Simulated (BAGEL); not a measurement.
# A workflow on Si4H10 (SMILES [SiH3][SiH]([SiH3])[SiH3])

We compute the energy (HF/cc-pVDZ), then the energy (NEVPT2(2,2)/cc-pVDZ) of Si4H10. 

The calculation is run with BAGEL 1.2.2.

1 further run of the same task is left out (set aside as unsound or not needed).

## 1. Starting point

Si4H10: 14 atoms, total charge 0, spin state singlet. SMILES: `[SiH3][SiH]([SiH3])[SiH3]`. The Si1–Si2 distance was set to 2.688 Å, away from the relaxed value.

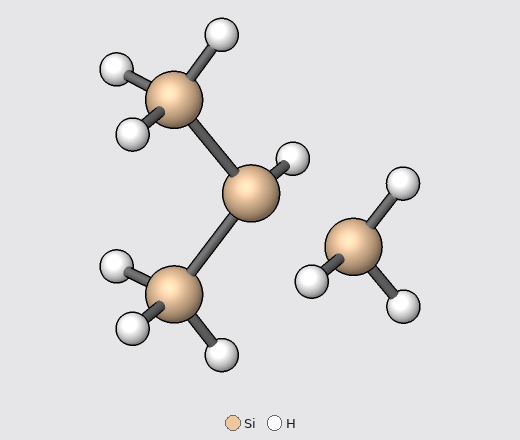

Viewed from a chosen angle; silicon light orange, hydrogen white.

## 2. The energy at HF/cc-pVDZ (density fitting with svp-jkfit) (run 1)

job.json

```json
{ "bagel" : [

{
  "title" : "molecule",
  "basis" : "cc-pvdz.json",
  "df_basis" : "svp-jkfit",
  "angstrom" : "false",
  "geometry" : [
    { "atom" : "Si", "xyz" : [    -3.32390731,     0.98687923,    -3.33501512 ] },
    { "atom" : "Si", "xyz" : [    -0.82713312,    -0.06296567,     0.96198398 ] },
    { "atom" : "Si", "xyz" : [     2.12405216,     3.12020239,     1.77840236 ] },
    { "atom" : "Si", "xyz" : [     1.24729483,    -3.94181752,     0.56215573 ] },
    { "atom" : "H", "xyz" : [    -5.21779083,    -1.01188409,    -3.90291562 ] },
    { "atom" : "H", "xyz" : [    -4.64843525,     3.45920792,    -3.14129930 ] },
    { "atom" : "H", "xyz" : [    -1.48905883,     1.11553179,    -5.46165621 ] },
    { "atom" : "H", "xyz" : [    -2.66360677,    -0.20250305,     3.09788473 ] },
    { "atom" : "H", "xyz" : [     3.95143622,     3.25467530,    -0.35426696 ] },
    { "atom" : "H", "xyz" : [     3.54382230,     2.58221626,     4.14466072 ] },
    { "atom" : "H", "xyz" : [     0.85534674,     5.61624715,     2.03238155 ] },
    { "atom" : "H", "xyz" : [     2.65417703,    -4.56841291,     2.91426004 ] },
    { "atom" : "H", "xyz" : [     3.07789143,    -3.79485352,    -1.56692311 ] },
    { "atom" : "H", "xyz" : [    -0.58675996,    -6.00475594,     0.02844038 ] }
  ]
},

{ "title" : "hf" },

{ "title" : "print", "file" : "orbitals.molden", "orbitals" : "true" }

]}
```

The basis set cc-pVDZ is read from a file made from the Basis Set Exchange's data (not shown).

Started as:

```console
$ BAGEL_NUM_THREADS=1 BAGEL job.json > job.out
```

What it wrote:

```text
* using 1 threads per process

  ===============================================================
  ===============================================================

  *** Geometry ***

  { "atom" : "Si", "xyz" : [     -3.323907,      0.986879,     -3.335015 ] },
  { "atom" : "Si", "xyz" : [     -0.827133,     -0.062966,      0.961984 ] },
  { "atom" : "Si", "xyz" : [      2.124052,      3.120202,      1.778402 ] },
  { "atom" : "Si", "xyz" : [      1.247295,     -3.941818,      0.562156 ] },
  { "atom" : "H", "xyz" : [     -5.217791,     -1.011884,     -3.902916 ] },
  { "atom" : "H", "xyz" : [     -4.648435,      3.459208,     -3.141299 ] },
  { "atom" : "H", "xyz" : [     -1.489059,      1.115532,     -5.461656 ] },
  { "atom" : "H", "xyz" : [     -2.663607,     -0.202503,      3.097885 ] },
  { "atom" : "H", "xyz" : [      3.951436,      3.254675,     -0.354267 ] },
  { "atom" : "H", "xyz" : [      3.543822,      2.582216,      4.144661 ] },
  { "atom" : "H", "xyz" : [      0.855347,      5.616247,      2.032382 ] },
  { "atom" : "H", "xyz" : [      2.654177,     -4.568413,      2.914260 ] },
  { "atom" : "H", "xyz" : [      3.077891,     -3.794854,     -1.566923 ] },
  { "atom" : "H", "xyz" : [     -0.586760,     -6.004756,      0.028440 ] },

  Number of auxiliary basis functions:      692

  Since a DF basis is specified, we compute 2- and 3-index integrals:
    o Being stored without compression. Storage requirement is 0.082 GB

  Number of basis functions:      122
  Number of electrons      :       66

    * METHOD: MOLECULE                             0.43

  *** RHF ***

  === Nuclear Repulsion ===
   317.0066085828

      * DIIS with orbital gradients will be used.

  === RHF iteration (cc-pvdz.json) ===
      0      -1161.41002663          0.00684836           0.16
      1      -1161.51105716          0.00232130           0.15
      2      -1161.52083381          0.00070837           0.14
      3      -1161.52165672          0.00008803           0.15
      4      -1161.52167910          0.00002300           0.15
      5      -1161.52168073          0.00000509           0.14
      6      -1161.52168079          0.00000137           0.14
      7      -1161.52168080          0.00000038           0.15
      8      -1161.52168080          0.00000009           0.14
      9      -1161.52168080          0.00000002           0.14
     10      -1161.52168080          0.00000001           0.14
    * SCF iteration converged.

    * Permanent dipole moment:
           (    0.056208,    -0.002202,    -0.027516) a.u.

    * METHOD: HF                                   1.91

    * METHOD: PRINT                                0.03

  ===============================================================
```

Wall time 2.6 s (1 thread of AMD EPYC 9R45 (Zen 5), shared host); peak memory 0.28 GiB.

## 3. A single-point energy at NEVPT2(2,2)/cc-pVDZ (density fitting with svp-jkfit) (run 2)

calc.json

```json
{ "bagel" : [

{
  "title" : "molecule",
  "basis" : "cc-pvdz.json",
  "df_basis" : "svp-jkfit",
  "geometry" : [
    { "atom" : "Si", "xyz" : [ -3.32390731,  0.98687923, -3.33501512 ] },
    { "atom" : "Si", "xyz" : [ -0.82713312, -0.06296567,  0.96198398 ] },
    { "atom" : "Si", "xyz" : [  2.12405216,  3.12020239,  1.77840236 ] },
    { "atom" : "Si", "xyz" : [  1.24729483, -3.94181752,  0.56215573 ] },
    { "atom" : "H", "xyz" : [ -5.21779083, -1.01188409, -3.90291562 ] },
    { "atom" : "H", "xyz" : [ -4.64843525,  3.45920792, -3.14129930 ] },
    { "atom" : "H", "xyz" : [ -1.48905883,  1.11553179, -5.46165621 ] },
    { "atom" : "H", "xyz" : [ -2.66360677, -0.20250305,  3.09788473 ] },
    { "atom" : "H", "xyz" : [  3.95143622,  3.25467530, -0.35426696 ] },
    { "atom" : "H", "xyz" : [  3.54382230,  2.58221626,  4.14466072 ] },
    { "atom" : "H", "xyz" : [  0.85534674,  5.61624715,  2.03238155 ] },
    { "atom" : "H", "xyz" : [  2.65417703, -4.56841291,  2.91426004 ] },
    { "atom" : "H", "xyz" : [  3.07789143, -3.79485352, -1.56692311 ] },
    { "atom" : "H", "xyz" : [ -0.58675996, -6.00475594,  0.02844038 ] }
  ]
},
{
  "title" : "hf"
},
{
  "title" : "nevpt2",
  "nstate" : 1,
  "nact" : 2,
  "nclosed" : 32,
  "active" : [33, 34],
  "maxiter" : 200,
  "natocc" : true,
  "ncore" : 20
},
{
  "title" : "print",
  "file" : "orbitals.molden",
  "orbitals" : true
}

]}
```

The basis set cc-pVDZ is read from a file made from the Basis Set Exchange's data (not shown).

Started as:

```console
$ BAGEL_NUM_THREADS=1 BAGEL calc.json > calc.out
```

What it wrote:

```text
* using 1 threads per process

  ===============================================================
  ===============================================================

  *** Geometry ***

  { "atom" : "Si", "xyz" : [     -3.323907,      0.986879,     -3.335015 ] },
  { "atom" : "Si", "xyz" : [     -0.827133,     -0.062966,      0.961984 ] },
  { "atom" : "Si", "xyz" : [      2.124052,      3.120202,      1.778402 ] },
  { "atom" : "Si", "xyz" : [      1.247295,     -3.941818,      0.562156 ] },
  { "atom" : "H", "xyz" : [     -5.217791,     -1.011884,     -3.902916 ] },
  { "atom" : "H", "xyz" : [     -4.648435,      3.459208,     -3.141299 ] },
  { "atom" : "H", "xyz" : [     -1.489059,      1.115532,     -5.461656 ] },
  { "atom" : "H", "xyz" : [     -2.663607,     -0.202503,      3.097885 ] },
  { "atom" : "H", "xyz" : [      3.951436,      3.254675,     -0.354267 ] },
  { "atom" : "H", "xyz" : [      3.543822,      2.582216,      4.144661 ] },
  { "atom" : "H", "xyz" : [      0.855347,      5.616247,      2.032382 ] },
  { "atom" : "H", "xyz" : [      2.654177,     -4.568413,      2.914260 ] },
  { "atom" : "H", "xyz" : [      3.077891,     -3.794854,     -1.566923 ] },
  { "atom" : "H", "xyz" : [     -0.586760,     -6.004756,      0.028440 ] },

  Number of auxiliary basis functions:      692

  Since a DF basis is specified, we compute 2- and 3-index integrals:
    o Being stored without compression. Storage requirement is 0.082 GB

  Number of basis functions:      122
  Number of electrons      :       66

    * METHOD: MOLECULE                             0.42

  *** RHF ***

  === Nuclear Repulsion ===
   317.0066085828

      * DIIS with orbital gradients will be used.

  === RHF iteration (cc-pvdz.json) ===
      0      -1161.41002663          0.00684836           0.16
      1      -1161.51105716          0.00232130           0.16
      2      -1161.52083381          0.00070837           0.16
      3      -1161.52165672          0.00008803           0.16
      4      -1161.52167910          0.00002300           0.16
      5      -1161.52168073          0.00000509           0.16
      6      -1161.52168079          0.00000137           0.15
      7      -1161.52168080          0.00000038           0.15
      8      -1161.52168080          0.00000009           0.15
      9      -1161.52168080          0.00000002           0.15
     10      -1161.52168080          0.00000001           0.15
    * SCF iteration converged.

    * Permanent dipole moment:
           (    0.056208,    -0.002202,    -0.027516) a.u.

    * METHOD: HF                                   2.00

    * freezing 20 orbitals
  ---------------------------
      CASSCF calculation
  ---------------------------

    ==== Active orbitals : =====
         Orbital 33
         Orbital 34
    ============================

    * nstate   :      1
    * nclosed  :     32
    * nact     :      2
    * nvirt    :     88
  === CASSCF iteration (cc-pvdz.json) ===

    * Using the second-order algorithm

      0  0     -1161.52454618     3.29e-04      0.03

      1  0     -1161.53335021     4.41e-04      0.76

      2  0     -1161.53451672     7.16e-05      0.75

      3  0     -1161.53455161     1.26e-05      0.76

      4  0     -1161.53455243     1.90e-06      0.76

      5  0     -1161.53455245     2.71e-07      0.78

      6  0     -1161.53455245     4.31e-08      0.70

      7  0     -1161.53455245     8.90e-09      0.73

    * Second-order optimization converged. *

     guess   0:   closed 1.                   open ..

  === FCI iteration ===

      0  0     -1161.52146041     4.95e-02      0.00
      1  0     -1161.53455158     3.18e-04      0.00
      2  0 *   -1161.53455245     4.53e-16      0.00

     * ci vector, state   0, <S^2> = 0.0000
       2.     0.9913741627
       .2    -0.1310620827

  === DF-NEVPT2 calculation ===

    * 3-index integral transformation done
    * assembly done

      NEVPT2 correlation energy:   -0.3984723914      0.26

          (+0)     -0.3416450051
          (+0)'    -0.0119190740
          (+1)     -0.0080578931
          (+1)'    -0.0000000000
          (+2)     -0.0004033648
          (-1)     -0.0304333709
          (-1)'     0.0000000000
          (-2)     -0.0060136834

      NEVPT2 total energy:       -1161.9330248413

    * METHOD: NEVPT2                               6.14

    * METHOD: PRINT                                0.02

  ===============================================================
```

Run time: 9 s. Hardware: 1 thread of AMD EPYC 9R45 (Zen 5), shared host; peak memory 0.28 GiB.

## 4. Summary of results

| quantity | value |
| --- | --- |
| run 1, HF/cc-pVDZ: total energy | -1161.52168 Eh |
| run 1, HF/cc-pVDZ: dipole moment | 0.16 D |
| run 1, HF/cc-pVDZ: HOMO energy | -9.75 eV |
| run 1, HF/cc-pVDZ: LUMO energy | 2.47 eV |
| run 1, HF/cc-pVDZ: HOMO–LUMO gap | 12.23 eV |
| run 2, NEVPT2(2,2)/cc-pVDZ: total energy | -1161.93302 Eh |
